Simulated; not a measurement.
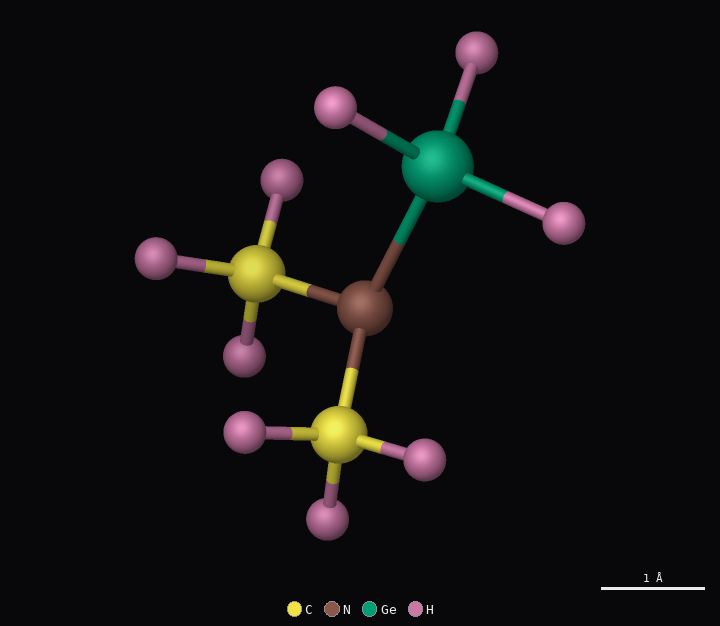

Starting geometry of the run.

Input file:

```yaml
crystal:
  periodic: [false, false, false]
  atoms:
    - {symbol: C, position_ang: [-0.365172, 1.125600, -0.872481]}
    - {symbol: N, position_ang: [-0.269482, 0.183182, 0.216460]}
    - {symbol: C, position_ang: [0.799610, 0.502401, 1.132019]}
    - {symbol: Ge, position_ang: [-0.494917, -1.593566, -0.205027]}
    - {symbol: H, position_ang: [0.541521, 1.168256, -1.500051]}
    - {symbol: H, position_ang: [-0.534936, 2.135124, -0.478453]}
    - {symbol: H, position_ang: [-1.210776, 0.879349, -1.519475]}
    - {symbol: H, position_ang: [0.644830, 1.503932, 1.551773]}
    - {symbol: H, position_ang: [1.798653, 0.495620, 0.663381]}
    - {symbol: H, position_ang: [0.814312, -0.204125, 1.965618]}
    - {symbol: H, position_ang: [-1.803408, -1.704094, -1.002608]}
    - {symbol: H, position_ang: [-0.568164, -2.364779, 1.121758]}
    - {symbol: H, position_ang: [0.668429, -2.161700, -1.058212]}
basis:
  gaussian: {orbitals: "6-31G*"}
hamiltonian: {xc: {name: r2SCAN}}
md: {timestep: 1 fs, n_steps: 20, ensemble: nve, temperature: 500, initial_velocities: maxwell_boltzmann, seed: 233}
```

It was started with:

```sh
dft run in.yaml --threads 4 --pin off --events-out ev --progress --plain --max-ram 10444MiB
```

Result (its end):

```
mean field -60217.58465767 eV, -2212.9554192247 hartree, gradient 2.6e-5 eV, S^2 0.000000; 1 other end points of the search recorded, 0 dependent functions left out
the calculation of the forces begins
reference -60217.58466856 eV, -2212.9554196247 hartree; 30, 30 occupied and 68, 68 virtual orbitals, 1281 factors
md step    20: t =    20.00 fs  T =   239.9 K  F+E_penalty+E_count = -60217.58465767 eV  E_kin = 0.341087 eV  conserved = -60217.24357071 eV  (47 SCF iters)
Total energy: -60217.58466856 eV, -2212.9554196247 hartree
Atom 0 at    -0.322838     1.229189    -0.865002 Å, force     0.558307     0.150896     0.662305 eV/Å
Atom 1 at    -0.360421     0.200069     0.170575 Å, force     0.924275     0.823836     0.577790 eV/Å
Atom 2 at     0.773889     0.502679     1.085824 Å, force    -1.843125    -3.144762     0.155416 eV/Å
Atom 3 at    -0.484309    -1.613697    -0.194051 Å, force    -0.379847     0.348583     0.319076 eV/Å
Atom 4 at     0.606947     1.146214    -1.445398 Å, force    -0.086721     0.007919    -0.620942 eV/Å
Atom 5 at    -0.213397     2.217350    -0.352310 Å, force    -0.468947    -0.408497    -0.274709 eV/Å
Atom 6 at    -1.217441     1.222551    -1.479184 Å, force    -0.149777    -0.010671    -0.323415 eV/Å
Atom 7 at     0.589284     1.380179     1.635361 Å, force    -0.172122     1.417824     0.804972 eV/Å
Atom 8 at     1.726541     0.472846     0.650250 Å, force     1.783711     0.668149    -1.354594 eV/Å
Atom 9 at     0.850484    -0.372365     1.748001 Å, force    -0.234057     0.363861     0.625145 eV/Å
Atom 10 at    -1.835660    -1.816228    -0.850749 Å, force    -0.340966    -0.107359    -0.251987 eV/Å
Atom 11 at    -0.454642    -2.267547     1.197430 Å, force    -0.006241    -0.035336    -0.015642 eV/Å
Atom 12 at     0.599728    -2.257239    -1.051574 Å, force     0.415509    -0.074443    -0.303417 eV/Å
Dipole moment:     0.176687     0.062329    -0.062078 e Å
```

Self-consistency was reached.

Timing: the run behind this (13 atoms in its input) took 50 s on 4 threads of Arm Neoverse V1. The host was shared, and the program was a development build.
